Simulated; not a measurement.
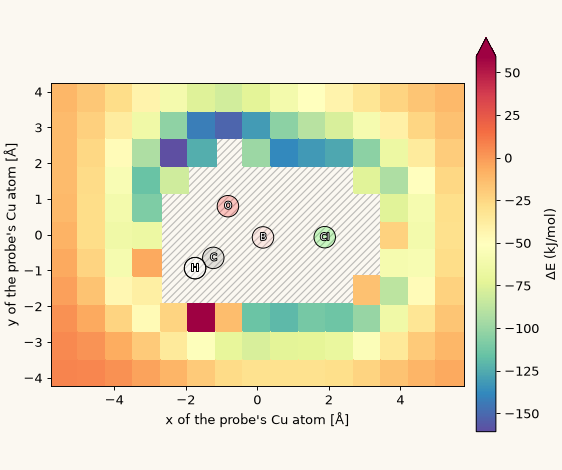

Energy landscape of CH₂BClO (SMILES ClB1CO1) with the probe Cu+. 
- The probe is moved over the molecule's main plane.
- The first coordinate is: x of the probe's Cu atom; the second: y of the probe's Cu atom.
- Nothing is relaxed (molecule and probe rigid).
- Grid: 15 × 11 points. At 38 points there is no value (left out of the scan, as a rule where atoms come close).
- Energies: kJ/mol, counted from molecule and probe far apart, each relaxed in its own basis (no counterpoise correction).
- Energies and slopes of some neighbouring points disagree (a jump in structure or state, or too coarse a mesh).
- The calculation used an electronic-structure code, RKS BHLYP-D4/def2-SVPD.

In the figure: one coloured cell a grid point, labelled circles for the molecule's atoms, projected on the plane, one colour for all values above the top of the scale, hatched blanks where no value was computed. 

What does the map say about the system?

Answer. The lowest grid point is at x of the probe's Cu atom = −2.31 Å, y of the probe's Cu atom = 2.31 Å [nearest 1 O at 2.12 Å], −161 kJ/mol from molecule and probe far apart, each relaxed in its own basis (no counterpoise correction). The highest grid point, x of the probe's Cu atom = −1.54 Å, y of the probe's Cu atom = −2.31 Å [nearest 1 C at 1.69 Å and 2 H at 1.66 Å], lies 220 kJ/mol above the lowest.

Each point was launched as `dft run input.yaml --threads 1 --pin off --max-ram 2560MiB --backend cpu --events-out ev --progress --plain --runs-dir out`. The whole map (127 points run) took 22 min on 1 thread of Arm Neoverse V2 (shared host).
